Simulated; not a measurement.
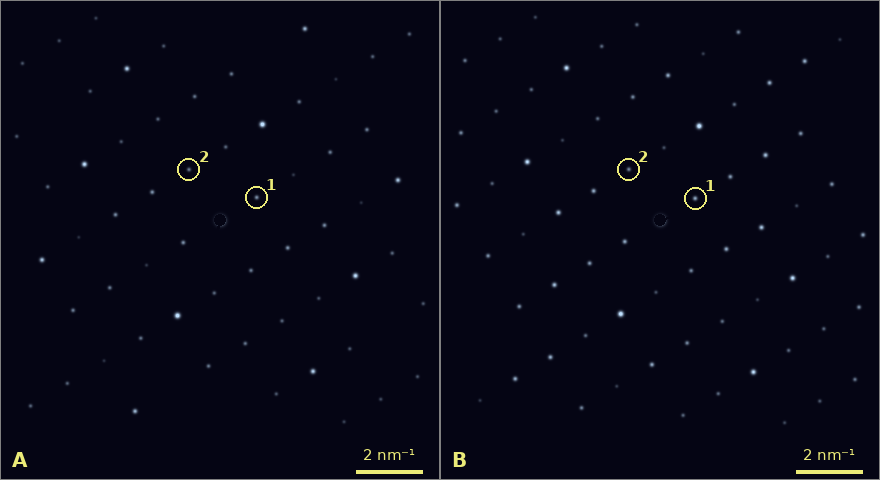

Kinematic electron diffraction patterns (120 kV, B = 0.5 Å², same scale) along [110] of the run's own cell, for the start and the end of one relaxation of Cs3Sb2 with DFT PBE, scalar-relativistic, plane waves, PAW. k mesh 6×6×6. The start is a generated model structure, and the relaxation ends in the nearest stationary point of its symmetry, not necessarily the ground state. Spot 1 is 0 0 -1 and spot 2 is -1 1 0 in both.

Start structure:

```yaml
crystal:
  lattice:
    - [6.42807, 0.00000, 0.00000]
    - [-3.21403, 5.56687, 0.00000]
    - [0.00000, 0.00000, 7.64558]
  atoms:
    - { symbol: Cs, position: [0.00000, 0.00000, 0.00000] }
    - { symbol: Cs, position: [0.33333, 0.66667, 0.66149] }
    - { symbol: Cs, position: [0.66667, 0.33333, 0.33851] }
    - { symbol: Sb, position: [0.33333, 0.66667, 0.14204] }
    - { symbol: Sb, position: [0.66667, 0.33333, 0.85796] }
```

**Which pattern belongs to the start structure, and which to the relaxed one?**

A is the start: its cell gives d(1) = 7.646 Å, d(2) = 5.567 Å and an angle of 90.0°. B is the relaxed structure, with d(1) = 7.983 Å (+4.4 %), d(2) = 5.542 Å (-0.5 %) and 90.0°.

**Name reflections whose intensity changes strongly on relaxation.**

1 -1 4 goes from 0.27 to 21 % of the strongest spot; 0 0 2 goes from 0.41 to 13 % of the strongest spot; 0 0 3 goes from 6.3 to 29 % of the strongest spot.

**What did the relaxation do to the structure and the energy?**

The volume changed by +3.5 % to 56.62 Å³ an atom; with the mean shift removed, the atoms moved by up to 0.39 Å relative to the cell; the space group stayed P-3m1 (No. 164); the free energy fell by 6.3 meV an atom. Relaxed cell: a = 6.399 Å, b = 6.399 Å, c = 7.983 Å, α = 90.00°, β = 90.00°, γ = 120.00°.

Cost: the PBE cell relaxation behind this (5 atoms in its input) needed 5.6 min on one thread of Arm Neoverse V1, with a peak memory of 0.63 GiB. Command: `dft run input.yaml --threads 1 --pin off --max-ram 2560MiB --backend cpu --events-out ev --progress --plain --runs-dir out`. The host was shared, and the program was a development build.
